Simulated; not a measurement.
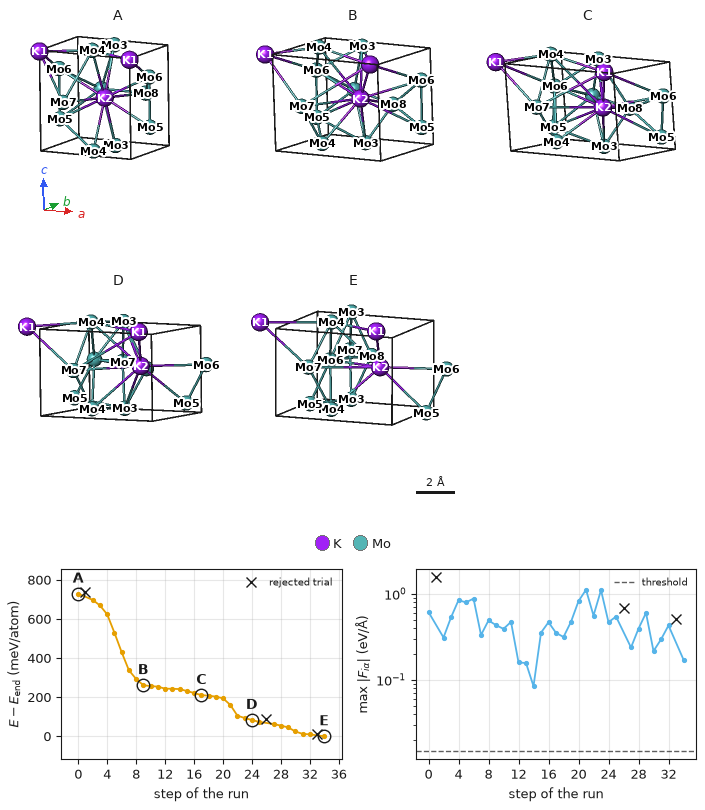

Frames of a relaxation of crystalline KMo$_{3}$ (built on the A15_223 type) (coarse preliminary run), marked on the history of the run. Style: ball-and-stick. Shown: the cell of the calculation, reduced to other axes, slightly off an axis. Lengths and directions refer to the drawn axes.

Case: A15 type (Pm-3n, No. 223); cell x1, atoms moved at random (sigma 0.05 Å) and cell strained at random (1.5 %), then relaxed without symmetry.

These are results of DFT PBE, scalar-relativistic, plane waves, PAW, not measurements. (plane-wave cutoff 420 eV; k-point mesh 4 × 4 × 4; occupations gaussian; smearing width 0.1 eV; no spin polarisation; cell and atoms relaxed; force threshold 0.015 eV/Å; at most 120 steps)

**What happens along the run?**

The run was cut off at its time limit before the relaxation converged, so the last structure is only a point on the way. Over 31 accepted moves (34 points after the start) the energy falls by 730 meV per atom. Largest force component: 0.62 eV/Å at the start, 0.17 eV/Å at the end. The pressure goes from −3.24 to −0.01 GPa. The line search rejected the trial steps at points 1, 26, 33 of the run. The largest move relative to the cell is that of Mo6, 2.05 Å roughly along [3 0 −2]. By element the largest moves are Mo 2.05 Å, K 1.78 Å. Cell: a 5.182 → 6.710 Å (+29.5 %), b 5.313 → 5.944 Å (+11.9 %), c 5.411 → 4.686 Å (−13.4 %), α 91.8° → 90.1°, β 91.6° → 90.2°, γ 90.6° → 91.8°. Volume +25.5 %. Some distances before and after: K2–Mo7 2.993 → 5.483 Å, Mo7–Mo8 2.592 → 5.049 Å, Mo6–Mo8 4.890 → 2.458 Å, Mo6–Mo8 (another image) 3.167 → 5.488 Å. New bonds form: K1–K2 (4.50 → 3.60 Å), K1–K2 (4.60 → 3.55 Å), K2–Mo5 (another periodic image) (4.74 → 3.38 Å), Mo3–Mo5 (3.30 → 2.45 Å). Bonds break: K1–Mo6 (2.92 → 4.42 Å), K1–Mo6 (2.99 → 4.89 Å), K2–Mo3 (2.95 → 4.41 Å), K2–Mo3 (3.13 → 4.37 Å). Bond angles that change, for instance: K2–Mo8–Mo7 66.0° → 158.6°, K1–Mo5–Mo4 101.1° → 159.2°, K2–Mo6–Mo5 117.0° → 64.9°. The space group stays P1 (No. 1). The run took 19 min on 1 thread of Intel(R) Xeon(R) Processor @ 2.70GHz (shared host), peak memory 0.55 GiB. From step 0 to 9: Mo8 moves most (1.02 Å), volume +9.8 %, energy −468 meV per atom. From step 9 to 17: Mo6 moves most (0.46 Å), volume −1.9 %, energy −50.7 meV per atom. From step 17 to 24: Mo atoms move most (0.67 Å), volume +4.9 %, energy −127 meV per atom. From step 24 to 34: Mo5 moves most (0.84 Å), volume +11.1 %, energy −83.6 meV per atom.

```csv
step,"E − E(0), meV/atom","largest force component, eV/Å","pressure, GPa","volume, Å³/atom",note
0,0.00,0.6154,-3.24,18.604,
1,9.21,1.5554,7.60,17.202,rejected
2,-32.01,0.3112,0.57,18.054,
3,-60.36,0.5337,2.70,17.919,
4,-105.94,0.8457,6.59,17.825,
5,-199.80,0.7967,5.71,18.400,
6,-299.50,0.8829,5.65,18.828,
7,-391.83,0.3330,2.01,19.490,
8,-436.40,0.4915,2.42,19.823,
9,-468.20,0.4335,0.51,20.421,
10,-472.71,0.3924,-0.70,20.750,
11,-475.61,0.4728,1.22,19.969,
13,-486.45,0.1572,0.42,20.303,
14,-488.00,0.0846,0.13,20.364,
15,-497.75,0.3545,-0.18,20.295,
16,-507.93,0.4688,0.54,20.192,
18,-521.77,0.3157,-0.11,20.261,
19,-526.51,0.4746,-1.31,20.393,
20,-535.10,0.8236,3.04,20.097,
21,-568.42,1.1181,2.86,20.301,
23,-635.99,1.1063,-0.38,21.022,
24,-646.22,0.4686,-0.70,21.013,
25,-655.85,0.5454,-0.37,21.247,
26,-641.70,0.6911,4.83,21.184,rejected
28,-674.98,0.3941,0.85,21.926,
29,-683.86,0.6015,1.73,22.629,
30,-704.82,0.2165,-0.20,23.078,
31,-717.14,0.2958,-0.10,23.219,
33,-718.29,0.5055,0.34,23.230,rejected
34,-729.77,0.1723,-0.01,23.349,
```
